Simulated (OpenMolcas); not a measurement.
**A workflow on NBrO (nitrosyl bromide)**

We compute the energy (singlet NBrO, HF/ANO-RCC-MB), then the energy (singlet NBrO, CASSCF(18,12)/ANO-RCC-VDZP), then the energy (singlet NBrO, CASPT2(18,12)/ANO-RCC-VDZP), then a single-point energy (doublet NBrO+, CASPT2(17,12)/ANO-RCC-VDZP) of BrNO. 

The calculation is run with OpenMolcas 26.06.

## (1) Starting point

NBrO has 3 atoms, charge 0, and is taken as a singlet. As SMILES, `O=NBr`. The coordinates come from a GFN2-xTB relaxation.

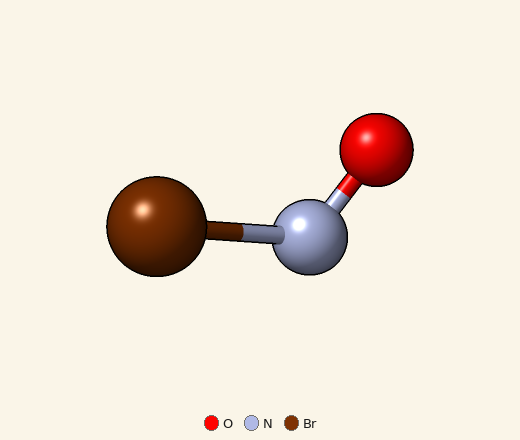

The structure, seen from a chosen angle (oxygen red, nitrogen light blue, bromine brown).

## (2) A single-point energy at HF/ANO-RCC-MB (DKH2) (run 1)

Input file step1.input:

```
* BrNO Hartree-Fock
>>> EXPORT MOLCAS_PRINT=2

&gateway
  coord
  3
  angstrom
  O        0.940720      -0.638530       0.448830
  N       -0.074760      -0.582070      -0.103500
  Br      -0.865960       1.220600      -0.345330
  basis=ANO-RCC-MB
  group=NoSym

&seward

&scf
  prorbitals=0
```

Launch:

```bash
$ export MOLCAS_MEM=1860
$ pymolcas step1.input > step1.log
```

Standard output:

```text
--- Start Module: gateway ---
[...]
--- Stop Module: gateway /rc=_RC_ALL_IS_WELL_ ---
--- Start Module: seward ---
[...]
      Basis functions           28
--- Stop Module: seward /rc=_RC_ALL_IS_WELL_ ---
[...]
--- Start Module: scf ---
[...]
       Convergence after  14 Iterations
[...]
::    Total SCF energy                              -2733.4318698833
[...]
      Total spin, S                                     0.0000000000
[...]
      Total electronic charge=   50.000000
      Total            charge=   -0.000000
[...]
      Dipole Moment (debye):
      Origin of the operator (angstrom)=   -0.4989    0.7158   -0.1976
                   X= -1.9989E-01               Y=  3.7518E-03               Z= -1.0951E-01           Total=  2.2796E-01
      Quadrupole Moment (debye*angstrom):
[...]
--- Stop Module: scf /rc=_RC_ALL_IS_WELL_ ---
[...]
```

It took 3.3 s on 1 thread of Arm Neoverse V1, shared host; peak memory 0.38 GiB.

## (3) The energy at CASSCF(18,12)/ANO-RCC-VDZP (DKH2, RICD fitting) (run 2)

Input file step2.inp:

```
* BrNO CASSCF
&GATEWAY
COORD
3
angstrom
O        0.940720      -0.638530       0.448830
N       -0.074760      -0.582070      -0.103500
Br      -0.865960       1.220600      -0.345330
BASIS=ANO-RCC-MB
GROUP=NoSym
&SEWARD
&RASSCF
FILEORB=$CurrDir/step1.ScfOrb
SPIN=1
NACTEL=18 0 0
INACTIVE=16
RAS2=12
ORBLISTING=Nothing
>>> COPY $Project.RunFile RUNFIL1
>>> COPY $Project.RasOrb INPORB
&GATEWAY
COORD
3
angstrom
O        0.940720      -0.638530       0.448830
N       -0.074760      -0.582070      -0.103500
Br      -0.865960       1.220600      -0.345330
BASIS=ANO-RCC-VDZP
GROUP=NoSym
RICD
&SEWARD
>>> COPY $Project.RunFile RUNFIL2
&EXPBAS
&RASSCF
FILEORB=$Project.ExpOrb
SPIN=1
NACTEL=18 0 0
INACTIVE=16
RAS2=12
ORBLISTING=Nothing
```

Launch:

```bash
$ export MOLCAS_MEM=1860
$ pymolcas step2.inp > step2.log
```

Standard output:

```text
--- Start Module: gateway ---
[...]
--- Stop Module: gateway /rc=_RC_ALL_IS_WELL_ ---
[...]
      Basis functions           28
[...]
      Number of active orbitals                 12
[...]
      Spin quantum number                      0.0
[...]
      Active orbitals                           12
[...]
      Number of CSFs                         15730
[...]
      Number of root(s) required                 1
[...]
      Convergence after  6 iterations
[...]
      printout of CI-coefficients larger than  0.05 for root  1
      energy=   -2733.597373
      conf/sym  111111111111     Coeff  Weight
             1  222222222000  -0.92799 0.86116
            15  2222222udud0  -0.07429 0.00552
            20  2222222uudd0   0.10214 0.01043
            31  222222220020   0.20990 0.04406
            37  2222222u0d20   0.05567 0.00310
          1436  222220222200   0.15059 0.02268
[...]
      Natural orbitals and occupation numbers for root  1
      sym 1:   1.997804   1.999558   1.989694   1.971552   1.974299   1.920689   1.999359   1.975931   1.876347   0.115452
               0.150520   0.028793
[...]
::    RASSCF root number  1 Total energy:  -2733.59737280
[...]
      Basis functions           55
[...]
--- Start Module: expbas ---
[...]
--- Stop Module: expbas /rc=_RC_ALL_IS_WELL_ ---
--- Start Module: rasscf ---
[...]
      Convergence after 10 iterations
[...]
      Natural orbitals and occupation numbers for root  1
      sym 1:   1.997736   1.999633   1.992286   1.970717   1.973955   1.925020   1.999675   1.988300   1.922977   0.093926
               0.106747   0.029029
[...]
::    RASSCF root number  1 Total energy:  -2733.81494498
[...]
      Total electronic charge=   50.000000
      Total            charge=   -0.000000
[...]
      Dipole Moment (debye):
      Origin of the operator (angstrom)=   -0.4989    0.7158   -0.1976
                   X=  8.5166E-01               Y= -1.0526E+00               Z=  3.5548E-01           Total=  1.3999E+00
      Quadrupole Moment (debye*angstrom):
[...]
--- Stop Module: rasscf /rc=_RC_ALL_IS_WELL_ ---
[...]
```

It took 26 s on 1 thread of Arm Neoverse V1, shared host; peak memory 0.38 GiB.

Run 3 isn't shown in full; the table further down has it.

## (4) The doublet cation: a single-point energy at CASPT2(17,12)/ANO-RCC-VDZP (DKH2, RICD fitting, ipea shift 0.25 Eh, pt2 variant SS) (run 4)

Input file step4.input:

```
&GATEWAY
 COORD
 3
 angstrom
 O        0.940720      -0.638530       0.448830
 N       -0.074760      -0.582070      -0.103500
 Br      -0.865960       1.220600      -0.345330
 BASIS = ANO-RCC-VDZP
 GROUP = NoSym
 RICD

&SEWARD

&RASSCF
 FILEORB = $CurrDir/step2.RasOrb
 SPIN = 2
 NACTEL = 17 0 0
 INACTIVE = 16
 RAS2 = 12
 ORBLISTING = Nothing

&CASPT2
 IMAGINARY = 0.2
```

Launch:

```bash
$ export MOLCAS_MEM=1860
$ pymolcas step4.input > step4.log
```

Standard output:

```text
--- Start Module: gateway ---
[...]
--- Stop Module: gateway /rc=_RC_ALL_IS_WELL_ ---
[...]
      Basis functions           55
[...]
--- Start Module: rasscf ---
[...]
      Number of active orbitals                 12
[...]
      Spin quantum number                      0.5
[...]
      Active orbitals                           12
[...]
      Number of CSFs                         56628
[...]
      Number of root(s) required                 1
[...]
      Convergence after  9 iterations
[...]
      printout of CI-coefficients larger than  0.05 for root  1
      energy=   -2733.441871
      conf/sym  111111111111     Coeff  Weight
             2  2222222u2000   0.94540 0.89378
            22  2222222ud0u0   0.05759 0.00332
            56  2222222u0020  -0.12730 0.01621
          2397  2222202u2200   0.14674 0.02153
          2696  2222ud2u2u0d  -0.05110 0.00261
          2830  222u2d2u2ud0   0.05105 0.00261
[...]
      Natural orbitals and occupation numbers for root  1
      sym 1:   1.997087   1.999330   1.991545   1.968130   1.973657   1.916711   1.999727   1.001444   1.939073   0.091028
               0.091829   0.030439
[...]
::    RASSCF root number  1 Total energy:  -2733.44187086
[...]
      Total electronic charge=   49.000000
      Total            charge=    1.000000
[...]
      Dipole Moment (debye):
      Origin of the operator (angstrom)=   -0.4989    0.7158   -0.1976
                   X=  1.1145E+00               Y= -1.4453E+00               Z=  4.5791E-01           Total=  1.8817E+00
      Center of Charge (angstrom)
[...]
--- Stop Module: rasscf /rc=_RC_ALL_IS_WELL_ ---
[...]
--- Start Module: caspt2 ---
[...]
      E2 (Variational):          -0.2894837631
      Total energy:           -2733.7313546223
[...]
      Reference weight:           0.91306
[...]
::    CASPT2 Root  1     Total energy:  -2733.73135462
[...]
--- Stop Module: caspt2 /rc=_RC_ALL_IS_WELL_ ---
[...]
```

It took 58 s on 1 thread of Arm Neoverse V1, shared host; peak memory 0.24 GiB.

## (5) Overview of the runs

| run | level | integral approximation | active rule | partner | energy (Eh) | dipole moment (D) of the reference | wall time |
| --- | --- | --- | --- | --- | --- | --- | --- |
| 1 | HF/ANO-RCC-MB (DKH2) | none | – | base | -2733.431870 | 0.23 | 3.3 s |
| 2 | CASSCF(18,12)/ANO-RCC-VDZP (DKH2, RICD fitting) | RICD | full valence | base | -2733.814945 | 1.40 | 26 s |
| 3 | CASPT2(18,12)/ANO-RCC-VDZP (DKH2, RICD fitting, ipea shift 0.25 Eh, pt2 variant SS) | RICD | full valence | base | -2734.137617 | 1.40 | 33 s |
| 4 | CASPT2(17,12)/ANO-RCC-VDZP (DKH2, RICD fitting, ipea shift 0.25 Eh, pt2 variant SS) | RICD | full valence | cation | – | – | 58 s |

## (6) What came out

| quantity | value |
| --- | --- |
| run 3, CASPT2(18,12)/ANO-RCC-VDZP: total energy | -2734.13762 Eh |
| run 3, CASPT2(18,12)/ANO-RCC-VDZP: dipole moment (CASSCF density) | 1.40 D |

In run 1 the basis is minimal, so the values are rough. All runs together took 2 min, the longest 58 s. 1 of the 4 runs ended normally but are set aside, since settings or state are in doubt.
